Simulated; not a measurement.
# Structure: 2H-MoSSe 5 layers, 2H (AA')

2H-MoSSe 5 layers, 2H (AA'); a = 3.213 Å in the plane. This is the relaxed structure, by PBE with D3(BJ) dispersion.

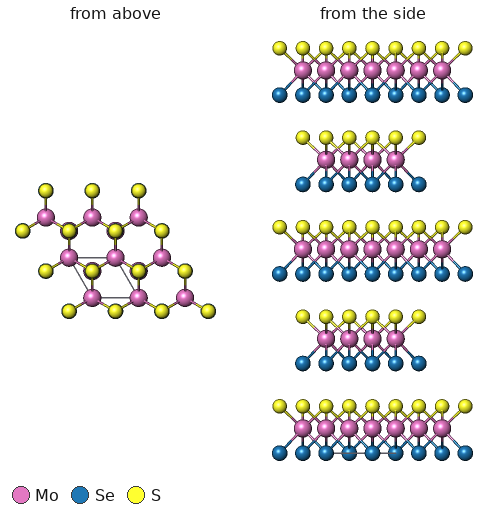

Five layers lie on one another. The gap between them, from the highest nuclei of one to the lowest of the next, measures 2.95 or 2.96 Å, and no bonds cross it. The closest atoms on its two sides are 3.50 Å apart. Each Mo has three Se and three S neighbours, 2.40–2.52 Å away, at the corners of a trigonal prism. Seen from above, the lower neighbours of Mo hide right under the upper ones, as in any trigonal prism that stands upright.

Measured cost: 20 min on 4 threads of Arm Neoverse V1, shared host (cell relaxation, PBE-D3(BJ), MoSeS, 15 atoms, k-mesh 12×12×1, cutoff 420 eV).
